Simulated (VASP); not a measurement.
# SiMo3: accuracy against cost in the speed settings and precision settings, part 3 of 4

A convergence test on SiMo3: the speed settings and precision settings. The series runs use LDA. The start is a cell from a database of measured crystal structures.

VASP 6.6.1; LDA; plane waves and PAW (Si, Mo_sv).

Still holding for the runs below: The k-mesh is coarse for a metal.

So far. Step 8 (Speed settings: LREAL = Auto): Against the first of the series the energy moves by -0.31 meV an atom and the pressure by -0.01 GPa, after 13 cycles in 8.6 s. Step 9 (Speed settings: NSIM = 1): Against the first of the series the energy stays within 0.01 meV an atom and the pressure within 0.01 GPa, after 13 cycles in 5.8 s.

### 10. Speed settings: NSIM = 8

Contents of INCAR:

```
SYSTEM = SiMo3
PREC = Accurate
ENCUT = 400
EDIFF = 1E-06
NELM = 100
ISMEAR = -1
SIGMA = 0.05
LREAL = .FALSE.
ALGO = Normal
GGA = CA
NBANDS = 57
LASPH = .TRUE.
LORBIT = 11
LWAVE = .FALSE.
LCHARG = .FALSE.
KPAR = 8
ISIF = 2
NSIM = 8
```

Contents of POSCAR:

```
SiMo3
1.0
    4.8890000000      0.0000000000      0.0000000000
    0.0000000000      4.8890000000      0.0000000000
    0.0000000000      0.0000000000      4.8890000000
Si Mo
2 6
Direct
    0.0000000000      0.0000000000      0.0000000000
    0.5000000000      0.5000000000      0.5000000000
    0.2500000000      0.0000000000      0.5000000000
    0.5000000000      0.7500000000      0.0000000000
    0.7500000000      0.0000000000      0.5000000000
    0.5000000000      0.2500000000      0.0000000000
    0.0000000000      0.5000000000      0.7500000000
    0.0000000000      0.5000000000      0.2500000000
```

Contents of KPOINTS:

```
Automatic mesh
0
Gamma
5 5 5
0 0 0
```

Potentials, in the order of the species: Si and Mo_sv (PBE family, release 64).

Command:

```bash
> mpirun -np 8 vasp_std
```

Log:

```text
[... set-up lines as in an earlier step ...]
 entering main loop
       N       E                     dE             d eps       ncg     rms          rms(c)
DAV:   1     0.878358571478E+03    0.87836E+03   -0.49888E+04  1140   0.136E+03
DAV:   2    -0.595890644002E+02   -0.93795E+03   -0.91189E+03  1246   0.457E+02
DAV:   3    -0.923557238042E+02   -0.32767E+02   -0.31502E+02  1478   0.757E+01
DAV:   4    -0.927941033090E+02   -0.43838E+00   -0.43399E+00  1432   0.791E+00
[...]
DAV:  11    -0.879200028588E+02   -0.52076E-05   -0.38167E-05  1375   0.312E-02    0.215E-02
DAV:  12    -0.879200013940E+02    0.14648E-05   -0.94064E-06  1341   0.174E-02    0.261E-03
DAV:  13    -0.879200013807E+02    0.13270E-07   -0.14202E-07   813   0.170E-03
   1 F= -.87920001E+02 E0= -.87909466E+02  d E =-.210700E-01
```

Run time: 5.8 s. Hardware: 8 MPI ranks of Intel Xeon 6975P-C (Granite Rapids), shared host; peak memory 1.5 GiB; 34 s of CPU time.

From OUTCAR (step 10):

```text
  Total       -6.3021869     -6.3021869     -6.3021869      0.0000000      0.0000000      0.0000000
  in kB      -86.4055716    -86.4055716    -86.4055716      0.0000000      0.0000000      0.0000000
  external PRESSURE =     -86.4055716 kB  Pullay stress =       0.0000000 kB

 POSITION                                       TOTAL-FORCE (eV/Angst)
 -----------------------------------------------------------------------------------
      0.00000      0.00000      0.00000         0.000000     -0.000000     -0.000000
      2.44450      2.44450      2.44450         0.000000     -0.000000     -0.000000
      1.22225      0.00000      2.44450        -0.000000     -0.000000      0.000000
      2.44450      3.66675      0.00000         0.000000     -0.000000     -0.000000
      3.66675      0.00000      2.44450         0.000000      0.000000     -0.000000
      2.44450      1.22225      0.00000        -0.000000      0.000000      0.000000
      0.00000      2.44450      3.66675         0.000000      0.000000     -0.000000
      0.00000      2.44450      1.22225        -0.000000      0.000000      0.000000
 -----------------------------------------------------------------------------------
    total drift:                                0.000000     -0.000000     -0.000000

  FREE ENERGIE OF THE ION-ELECTRON SYSTEM (eV)
  ---------------------------------------------------
  free  energy   TOTEN  =       -87.9200013807 eV

  energy  without entropy=      -87.8989314305  energy(sigma->0) =      -87.90946641

[... 2 parts as in an earlier step ...]

[... 1 further part left out ...]
[key lines of the parts left out:]
E-fermi :  12.5493
```

Against the first of the series the energy stays within 0.01 meV an atom and the pressure within 0.01 GPa, after 13 cycles in 5.8 s.

### 11. Speed settings: ALGO = Fast

INCAR, as its differences from that of step 10:

```diff
@@ -8,3 +8,3 @@
 LREAL = .FALSE.
-ALGO = Normal
+ALGO = Fast
 GGA = CA
@@ -17,2 +17 @@
 ISIF = 2
-NSIM = 8
```

POSCAR is that of step 10.

KPOINTS is that of step 10.

Command:

```bash
> mpirun -np 8 vasp_std
```

Log:

```text
[... set-up lines as in an earlier step ...]
 entering main loop
       N       E                     dE             d eps       ncg     rms          rms(c)
[... 5 cycles as in an earlier step ...]
RMM:   6    -0.881716204570E+02    0.46287E+01   -0.13436E+01  1155   0.155E+01    0.142E+01
RMM:   7    -0.879980120925E+02    0.17361E+00   -0.51178E+00  1266   0.707E+00    0.246E+00
RMM:   8    -0.879301905269E+02    0.67822E-01   -0.91056E-01  1205   0.397E+00    0.237E+00
RMM:   9    -0.879160578430E+02    0.14133E-01   -0.17546E-01  1405   0.147E+00    0.415E-01
[...]
RMM:  13    -0.879199914381E+02   -0.33971E-04   -0.45606E-04  1556   0.530E-02    0.142E-02
RMM:  14    -0.879199998118E+02   -0.83737E-05   -0.99413E-05  1448   0.305E-02    0.188E-02
RMM:  16    -0.879200011736E+02   -0.63847E-06   -0.86549E-06  1135   0.621E-03
   1 F= -.87920001E+02 E0= -.87909466E+02  d E =-.210696E-01
```

Run time: 6 s. Hardware: 8 MPI ranks; peak memory 1.4 GiB; 35 s of CPU time.

OUTCAR, selected parts (step 11):

```text
  Total       -6.3030804     -6.3030804     -6.3030804      0.0000000      0.0000000      0.0000000
  in kB      -86.4178222    -86.4178222    -86.4178222      0.0000000      0.0000000      0.0000000
  external PRESSURE =     -86.4178222 kB  Pullay stress =       0.0000000 kB

 POSITION                                       TOTAL-FORCE (eV/Angst)
 -----------------------------------------------------------------------------------
      0.00000      0.00000      0.00000        -0.000000     -0.000000     -0.000000
      2.44450      2.44450      2.44450        -0.000000     -0.000000     -0.000000
      1.22225      0.00000      2.44450         0.000000      0.000000     -0.000000
      2.44450      3.66675      0.00000         0.000000      0.000000      0.000000
      3.66675      0.00000      2.44450        -0.000000      0.000000      0.000000
      2.44450      1.22225      0.00000         0.000000     -0.000000      0.000000
      0.00000      2.44450      3.66675        -0.000000     -0.000000     -0.000000
      0.00000      2.44450      1.22225        -0.000000      0.000000      0.000000
 -----------------------------------------------------------------------------------
    total drift:                                0.000000     -0.000000     -0.000000

  FREE ENERGIE OF THE ION-ELECTRON SYSTEM (eV)
  ---------------------------------------------------
  free  energy   TOTEN  =       -87.9200011736 eV

  energy  without entropy=      -87.8989315868  energy(sigma->0) =      -87.90946638

[... 2 parts as in an earlier step ...]

[... 1 further part left out ...]
[key lines of the parts left out:]
E-fermi :  12.5493
```

Against the first of the series the energy stays within 0.01 meV an atom and the pressure within 0.01 GPa, after 16 cycles in 6 s.

### 12. Speed settings: ISYM = 0

INCAR, as its differences from that of step 11:

```diff
@@ -8,3 +8,3 @@
 LREAL = .FALSE.
-ALGO = Fast
+ALGO = Normal
 GGA = CA
@@ -17 +17,2 @@
 ISIF = 2
+ISYM = 0
```

POSCAR is that of step 11.

KPOINTS is that of step 11.

Command:

```bash
> mpirun -np 8 vasp_std
```

Log:

```text
[... set-up lines as in an earlier step ...]
 entering main loop
       N       E                     dE             d eps       ncg     rms          rms(c)
DAV:   1     0.947332535037E+03    0.94733E+03   -0.48908E+04  7350   0.136E+03
DAV:   2    -0.519691734919E+02   -0.99930E+03   -0.96880E+03  7750   0.470E+02
DAV:   3    -0.919496074212E+02   -0.39980E+02   -0.38747E+02  9150   0.848E+01
DAV:   4    -0.927852101019E+02   -0.83560E+00   -0.82675E+00  8763   0.103E+01
[...]
DAV:  13    -0.879200024790E+02    0.84440E-06   -0.12277E-05  7762   0.255E-02    0.110E-02
DAV:  14    -0.879200013206E+02    0.11584E-05   -0.51250E-06  7018   0.154E-02    0.201E-03
DAV:  15    -0.879200013342E+02   -0.13586E-07   -0.28011E-07  4540   0.332E-03
   1 F= -.87920001E+02 E0= -.87909466E+02  d E =-.210699E-01
```

Wall time 17 s (8 MPI ranks); peak memory 2.4 GiB; 1.8 min of CPU time.

Parts of OUTCAR (step 12):

```text
  Total       -6.3029596     -6.3030628     -6.3024851      0.0000122     -0.0000028      0.0000022
  in kB      -86.4161655    -86.4175802    -86.4096604      0.0001668     -0.0000387      0.0000305
  external PRESSURE =     -86.4144687 kB  Pullay stress =       0.0000000 kB

 POSITION                                       TOTAL-FORCE (eV/Angst)
 -----------------------------------------------------------------------------------
      0.00000      0.00000      0.00000        -0.000002     -0.000015     -0.000009
      2.44450      2.44450      2.44450         0.000001      0.000018      0.000011
      1.22225      0.00000      2.44450        -0.000055      0.000003     -0.000009
      2.44450      3.66675      0.00000         0.000026     -0.000026      0.000010
      3.66675      0.00000      2.44450         0.000053      0.000000     -0.000014
      2.44450      1.22225      0.00000         0.000021      0.000026      0.000008
      0.00000      2.44450      3.66675        -0.000021     -0.000003     -0.000046
      0.00000      2.44450      1.22225        -0.000023     -0.000003      0.000049
 -----------------------------------------------------------------------------------
    total drift:                                0.000003     -0.000010     -0.000007

  FREE ENERGIE OF THE ION-ELECTRON SYSTEM (eV)
  ---------------------------------------------------
  free  energy   TOTEN  =       -87.9200013342 eV

  energy  without entropy=      -87.8989314265  energy(sigma->0) =      -87.90946638

[... 1 part as in an earlier step ...]

[... 2 further parts left out ...]
[key lines of the parts left out:]
E-fermi :  12.5493
```

Against the first of the series the energy stays within 0.01 meV an atom and the pressure within 0.01 GPa, after 15 cycles in 17 s.

### 13. Speed settings: PREC = Normal

INCAR, as its differences from that of step 12:

```diff
@@ -1,3 +1,3 @@
 SYSTEM = SiMo3
-PREC = Accurate
+PREC = Normal
 ENCUT = 400
@@ -17,2 +17 @@
 ISIF = 2
-ISYM = 0
```

POSCAR is that of step 12.

KPOINTS is that of step 12.

Command:

```bash
> mpirun -np 8 vasp_std
```

Log:

```text
[... set-up lines as in an earlier step ...]
 entering main loop
       N       E                     dE             d eps       ncg     rms          rms(c)
DAV:   1     0.950182383982E+03    0.95018E+03   -0.49021E+04  1164   0.136E+03
DAV:   2    -0.505855564205E+02   -0.10008E+04   -0.96842E+03  1238   0.470E+02
DAV:   3    -0.918626179132E+02   -0.41277E+02   -0.40005E+02  1454   0.856E+01
DAV:   4    -0.927822094797E+02   -0.91959E+00   -0.90670E+00  1375   0.106E+01
[...]
DAV:  11    -0.879199848660E+02   -0.51272E-05   -0.57158E-05  1439   0.374E-02    0.236E-02
DAV:  12    -0.879199833686E+02    0.14974E-05   -0.11509E-05  1320   0.185E-02    0.431E-03
DAV:  13    -0.879199833231E+02    0.45475E-07   -0.26917E-07   814   0.219E-03
   1 F= -.87919983E+02 E0= -.87909448E+02  d E =-.210698E-01
```

It took 3.6 s on 8 MPI ranks; peak memory 1.2 GiB.

Parts of OUTCAR (step 13):

```text
  Total       -6.2970281     -6.2970281     -6.2970281      0.0000000      0.0000000      0.0000000
  in kB      -86.3348421    -86.3348421    -86.3348421      0.0000000      0.0000000      0.0000000
  external PRESSURE =     -86.3348421 kB  Pullay stress =       0.0000000 kB

 POSITION                                       TOTAL-FORCE (eV/Angst)
 -----------------------------------------------------------------------------------
      0.00000      0.00000      0.00000        -0.000000     -0.000000     -0.000000
      2.44450      2.44450      2.44450        -0.000000     -0.000000     -0.000000
      1.22225      0.00000      2.44450        -0.000000      0.000000     -0.000000
      2.44450      3.66675      0.00000         0.000000     -0.000000      0.000000
      3.66675      0.00000      2.44450         0.000000      0.000000      0.000000
      2.44450      1.22225      0.00000         0.000000      0.000000     -0.000000
      0.00000      2.44450      3.66675        -0.000000      0.000000     -0.000000
      0.00000      2.44450      1.22225        -0.000000     -0.000000      0.000000
 -----------------------------------------------------------------------------------
    total drift:                                0.000000     -0.000000     -0.000000

  FREE ENERGIE OF THE ION-ELECTRON SYSTEM (eV)
  ---------------------------------------------------
  free  energy   TOTEN  =       -87.9199833231 eV

  energy  without entropy=      -87.8989135317  energy(sigma->0) =      -87.90944843

[... 2 parts as in an earlier step ...]

[... 1 further part left out ...]
[key lines of the parts left out:]
E-fermi :  12.5493
```

Against the first of the series the energy stays within 0.01 meV an atom; the pressure moves by +0.01 GPa, after 13 cycles in 3.6 s.

### 14. Speed settings: LPLANE off

INCAR, as its differences from that of step 13:

```diff
@@ -1,3 +1,3 @@
 SYSTEM = SiMo3
-PREC = Normal
+PREC = Accurate
 ENCUT = 400
@@ -17 +17,2 @@
 ISIF = 2
+LPLANE = .FALSE.
```

POSCAR is that of step 13.

KPOINTS is that of step 13.

Command:

```bash
> mpirun -np 8 vasp_std
```

Log:

```text
[... set-up lines as in an earlier step ...]
 entering main loop
       N       E                     dE             d eps       ncg     rms          rms(c)
[... 13 cycles as in an earlier step ...]
   1 F= -.87920001E+02 E0= -.87909466E+02  d E =-.210699E-01
```

It took 5 s on 8 MPI ranks; peak memory 1.4 GiB; 29 s of CPU time.

Parts of OUTCAR (step 14):

```text
[... 6 parts as in an earlier step ...]

[... 1 further part left out ...]
[key lines of the parts left out:]
E-fermi :  12.5493
```

Against the first of the series the energy stays within 0.01 meV an atom and the pressure within 0.01 GPa, after 13 cycles in 5 s.

### 15. The speed settings series as a table

This step: convergence of LDA results with the speed; plane waves and PAW (VASP 6.6.1).

No new run; the numbers come from the runs before.

Differences are taken from the run with PREC = Normal. Results of the series, by row:

```
            setting     status  energy less the reference (meV/atom)  pressure (GPa)  SCF cycles  wall time (s)
KPAR = 1, NCORE = 1  converged                             -0.002246          -8.644          13            4.4
KPAR = 1, NCORE = 2  converged                             -0.002253          -8.641          13            4.6
KPAR = 1, NCORE = 8  converged                              -0.00225           -8.64          13            4.8
KPAR = 2, NCORE = 1  converged                             -0.002254          -8.641          13              4
KPAR = 2, NCORE = 4  converged                              -0.00225           -8.64          13              4
KPAR = 8, NCORE = 1  converged                              -0.00225           -8.64          13            5.4
       LREAL = Auto  converged                               -0.3098          -8.651          13            8.6
           NSIM = 1  converged                             -0.002251          -8.641          13            5.8
           NSIM = 8  converged                             -0.002247          -8.641          13            5.8
        ALGO = Fast  converged                             -0.002244          -8.642          16              6
           ISYM = 0  converged                             -0.002244          -8.641          15           17.4
      PREC = Normal  converged                                     0          -8.633          13            3.6
   LPLANE = .FALSE.  converged                              -0.00225           -8.64          13              5
```

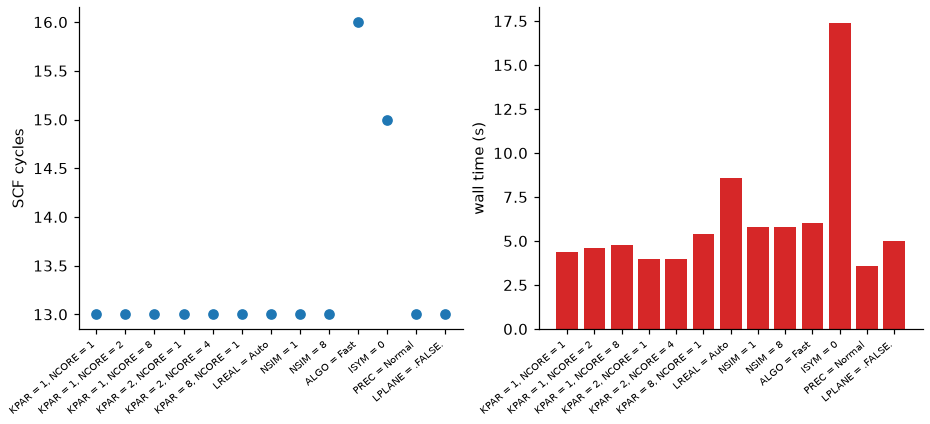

The SCF cycles and the wall time by setting.

### 16. Precision settings: PREC = Low

This step: LDA; plane waves and PAW (Si, Mo_sv) (VASP 6.6.1).

PREC sets the FFT grids, and LREAL, ADDGRID and LASPH trade speed for accuracy.

INCAR, as its differences from that of step 14:

```diff
@@ -1,3 +1,3 @@
 SYSTEM = SiMo3
-PREC = Accurate
+PREC = Low
 ENCUT = 400
@@ -17,2 +17 @@
 ISIF = 2
-LPLANE = .FALSE.
```

POSCAR is that of step 14.

KPOINTS is that of step 14.

Command:

```bash
> mpirun -np 8 vasp_std
```

Log:

```text
[... set-up lines as in an earlier step ...]
 entering main loop
       N       E                     dE             d eps       ncg     rms          rms(c)
DAV:   1     0.950183724971E+03    0.95018E+03   -0.49021E+04  1164   0.136E+03
DAV:   2    -0.505850792680E+02   -0.10008E+04   -0.96842E+03  1238   0.470E+02
DAV:   3    -0.918621637990E+02   -0.41277E+02   -0.40005E+02  1454   0.856E+01
DAV:   4    -0.927817376559E+02   -0.91957E+00   -0.90668E+00  1375   0.106E+01
DAV:   5    -0.927998682456E+02   -0.18131E-01   -0.18096E-01  1416   0.141E+00    0.471E+01
DAV:   6    -0.883514157651E+02    0.44485E+01   -0.15591E+01  1262   0.177E+01    0.123E+01
DAV:   7    -0.879881186698E+02    0.36330E+00   -0.10390E+00  1439   0.415E+00    0.331E+00
DAV:   8    -0.879212821943E+02    0.66836E-01   -0.15132E-01  1310   0.123E+00    0.548E-01
DAV:   9    -0.879198103961E+02    0.14718E-02   -0.79255E-03  1390   0.294E-01    0.295E-01
DAV:  10    -0.879194661394E+02    0.34426E-03   -0.83742E-04  1423   0.161E-01    0.131E-01
DAV:  11    -0.879194712657E+02   -0.51263E-05   -0.57157E-05  1439   0.374E-02    0.236E-02
DAV:  12    -0.879194697675E+02    0.14982E-05   -0.11508E-05  1320   0.185E-02    0.431E-03
DAV:  13    -0.879194697219E+02    0.45609E-07   -0.26926E-07   814   0.219E-03
   1 F= -.87919470E+02 E0= -.87908931E+02  d E =-.210772E-01
```

Elapsed: 3.6 s, on 8 MPI ranks; peak memory 1.1 GiB; 20 s of CPU time.

Parts of OUTCAR (step 16):

```text
   NELECT =      92.0000    total number of electrons

 E-fermi :  12.5493

 k-point     1 :       0.0000    0.0000    0.0000
  band No.  band energies     occupation
    ...
     40      10.3602      2.00000
     41      10.3602      2.00000
     42      10.3602      2.00000
     43      10.9467      2.00000
     44      10.9467      2.00000
     45      13.7561      0.00000
     46      13.7561      0.00000
     47      13.7561      0.00000
     48      14.5111      0.00000
     49      14.8910      0.00000
    ...

  Total       -6.3385302     -6.3385302     -6.3385302      0.0000000     -0.0000000      0.0000000
  in kB      -86.9038541    -86.9038541    -86.9038541      0.0000000     -0.0000000      0.0000000
  external PRESSURE =     -86.9038541 kB  Pullay stress =       0.0000000 kB

 POSITION                                       TOTAL-FORCE (eV/Angst)
 -----------------------------------------------------------------------------------
      0.00000      0.00000      0.00000        -0.000000      0.000000     -0.000000
      2.44450      2.44450      2.44450        -0.000000      0.000000     -0.000000
      1.22225      0.00000      2.44450        -0.000000     -0.000000      0.000000
      2.44450      3.66675      0.00000        -0.000000     -0.000000     -0.000000
      3.66675      0.00000      2.44450         0.000000     -0.000000      0.000000
      2.44450      1.22225      0.00000         0.000000      0.000000      0.000000
      0.00000      2.44450      3.66675        -0.000000     -0.000000     -0.000000
      0.00000      2.44450      1.22225         0.000000      0.000000      0.000000
 -----------------------------------------------------------------------------------
    total drift:                                0.000000      0.000000      0.000000

  FREE ENERGIE OF THE ION-ELECTRON SYSTEM (eV)
  ---------------------------------------------------
  free  energy   TOTEN  =       -87.9194697219 eV

  energy  without entropy=      -87.8983924818  energy(sigma->0) =      -87.90893110

[... 9 parts as in an earlier step ...]

[... 8 further parts left out ...]
```

This step gave:

```yaml
free_energy_toten: -87.9195 eV
energy_at_zero_smearing: -87.9089 eV
pressure: -8.690 GPa
```

The series starts at -10.9886 eV an atom and -8.69 GPa, after 13 cycles in 3.6 s.

(Part 3 of 4 ends here.)

[Lines on the potential files, build, host, timing and source positions are cut from VASP's logs without a mark.]

[Logs are printed without paths, hosts, clocks, repeated set-up lines and the standing remarks that a program may print on its own settings, such as how far it seeks lower states.]

[Hosts, paths, dates, database ids (printed as entryN), source tags and the programs' standing remarks are cut or masked in the printed files.]

[A measured line is paired with the nearest computed mode of its activity, which favours agreement.]

[In band tables of VASP the shares of atoms and orbitals are scaled to a sum of 1 inside the atoms' spheres.]
